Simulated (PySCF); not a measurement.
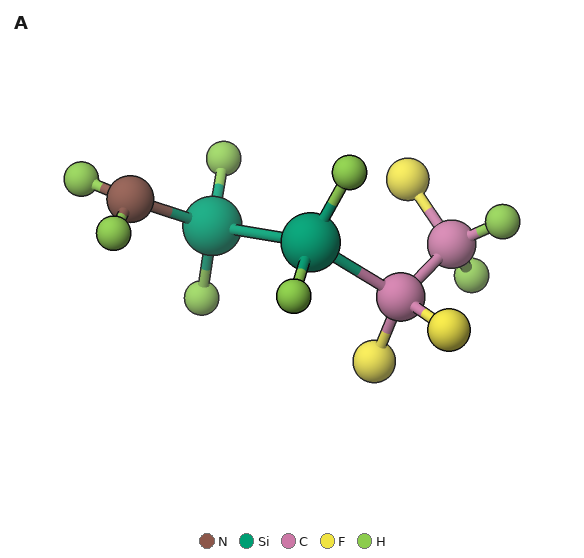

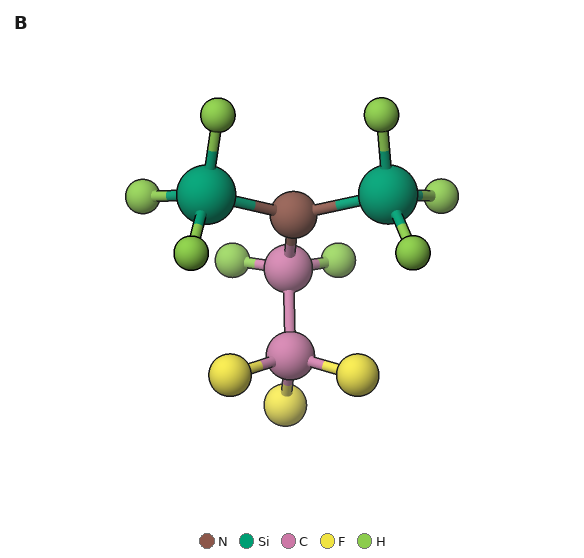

2 stationary structures of one formula. Geometries: GFN2-xTB. Electronic energies: PBE0/pcSseg-1 (PySCF 2.14.0), without zero-point energy. No frequency run is at hand to confirm each as a minimum. Each is one conformer, not always the lowest.

> How are they related?

They are constitutional isomers of C2H8F3NSi2: A `N[SiH2][SiH2]C(F)(F)CF`, B `FC(F)(F)CN([SiH3])[SiH3]`.

> Which is lowest in energy, and by how much?

B is lowest; A lies 83.2 kJ/mol above it.

The geometry is semi-empirical. Around Si such bond lengths and angles can be off by a tenth of an ångström or more and by several degrees, and values that hang on the shape move with them.

Of two timed runs behind this (PBE0/pcSseg-1 NMR shielding; inputs of 16 atoms), the shorter took 29 s of wall time and the longer 33 s, on one thread of Arm Neoverse V1 or Arm Neoverse V2. The hosts were shared with other jobs.
